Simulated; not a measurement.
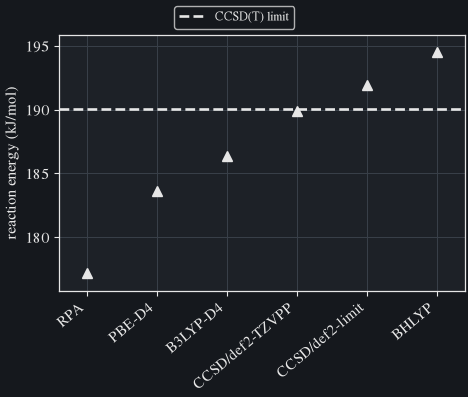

Electronic reaction energy of AlSiNH₅Cl ([AlH2][NH][SiH2]Cl) + CH₆OSSi (C[SiH](O)S) → AlSiNH₆ ([AlH2][NH][SiH3]) + CH₅ClOSSi (O[SiH](S)CCl) (SMILES in brackets) at several levels (functionals in def2-TZVPP unless a basis is named), isolated molecules at PBE0-D4 triple-zeta geometries, minima by their frequencies, no zero-point or thermal terms. The line is frozen-core CCSD(T) at the basis limit (MP2 extrapolated from triple and quadruple zeta, plus CCSD(T) less MP2 in a smaller set). RPA holds a correlation term that converges slowly with the basis, so part of the distance to the limit is basis error. No dispersion term is added to BHLYP. The distance of CCSD/def2-TZVPP to the limit includes basis error.

**Which level comes closest to the line (CCSD(T) limit), and which misses most?**

Closest CCSD/def2-TZVPP (189.9 kJ/mol), against 190.0 kJ/mol; farthest RPA (177.2 kJ/mol).

**Give the values.**

```
          level  kJ/mol  less CCSD(T) limit
            RPA   177.2               −12.9
         PBE-D4   183.6                −6.4
       B3LYP-D4   186.3                −3.7
CCSD/def2-TZVPP   189.9                −0.1
CCSD/def2-limit   192.0                 1.9
          BHLYP   194.5                 4.4
  CCSD(T) limit   190.0                 0.0
```

Caveats: one conformer of each flexible molecule.
